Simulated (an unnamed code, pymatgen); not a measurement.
**Powder indexing, worked**

The list is the powder pattern of one crystalline phase, taken with neutrons of λ = 2.0775 Å. Its formula is NaCu2Ni2Sb2.

Calculated pattern (pymatgen): kinematic powder neutron diffraction, constant wavelength, bound coherent scattering lengths of natural elements, Lorentz factor 1/(sin² θ cos θ), nuclear scattering alone, isotropic B of 1.41 Å² (Sb), 1.42 Å² (Cu), 1.62 Å² (Ni) and 1.52 Å² (Na). In this Laue class inequivalent planes fall at the same angle; a line is named by one strong member, which may differ between radiations. Listed are lines of intensity 0.5 or more between 0° and 80°.

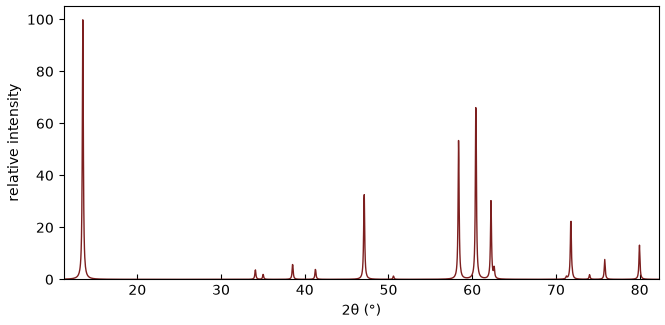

| 2θ (°) | I |
| --- | --- |
| 13.495 | 100.0 |
| 34.102 | 3.7 |
| 35.032 | 1.9 |
| 38.554 | 6.0 |
| 41.279 | 4.0 |
| 47.095 | 34.0 |
| 50.597 | 1.3 |
| 58.377 | 54.1 |
| 60.441 | 70.3 |
| 62.244 | 30.1 |
| 62.619 | 4.1 |
| 71.255 | 0.9 |
| 71.781 | 23.7 |
| 71.956 | 0.6 |
| 74.018 | 1.8 |
| 75.829 | 7.6 |
| 79.974 | 13.2 |

**Task.** Index the lines, give the cell and say what the absences tell of the space group.

The lines index on hexagonal axes, where 1/d² = 4(h² + hk + k²)/(3a²) + l²/c². Least squares over the listed lines gives 4/(3a²) = 0.078264 and 1/c² = 0.001422 Å⁻².

```
2θ (°)  1/d² obs     hkl  1/d² calc
13.495   0.01279     003    0.01279
34.102   0.07968     101    0.07969
35.032   0.08395     012    0.08395
38.554   0.10101     104    0.10101
41.279   0.11515     009    0.11515
47.095   0.14792     107    0.14792
50.597   0.16924     018    0.16925
58.377   0.22042  1 0 10    0.22042
60.441   0.23479     110    0.23479
62.244   0.24759     113    0.24759
62.619   0.25028  0 1 11    0.25028
71.255   0.31448     021    0.31448
71.781   0.31851  1 0 13    0.31851
71.956   0.31986  0 0 15    0.31986
74.018   0.33580     024    0.33580
75.829   0.34995     119    0.34994
79.974   0.38272     027    0.38272
```

Cell: a = 4.1275 Å, c = 26.5224 Å; volume 391.3 Å³.

All indices obey -h+k+l=3n, so the lattice is rhombohedrally centred (R). The space group sets no further condition on zones or rows. Absences alone leave R3, R-3, R32, R3m and R-3m; intensities must choose among them.

In the model, 3 formula units of NaCu2Ni2Sb2 fill the cell, 18.6 Å³ a site, density 6.51 g/cm³.

The pattern was computed from this structure, NaCu2Ni2Sb2, R-3m (no. 166):

```
site  atom    x    y       z
  6c    Sb  1/3  2/3  0.9154
  6c    Cu  1/3  2/3  0.8153
  6c    Ni  2/3  1/3  0.7861
  3a    Na    0    0       0
```

A made-up structure: cell and coordinates come from a PBE relaxation of a made-up starting structure.

Wall times of the underlying runs (NaCu2Ni2Sb2), all on 4 threads of Arm Neoverse V2, shared host:

| program | run | level | atoms | k-mesh | cutoff | wall time |
| --- | --- | --- | --- | --- | --- | --- |
| pymatgen | neutron powder pattern | – | – | – | – | 1.1 s |
| unnamed code | cell relaxation | PBE, spin-polarised | 7 | 8×8×8 | 420 eV | 2.6 min |

[Logs are printed without paths, hosts, clocks, repeated set-up lines and the standing remarks that a program may print on its own settings, such as how far it seeks lower states.]

[A formula made up here can match a known compound.]
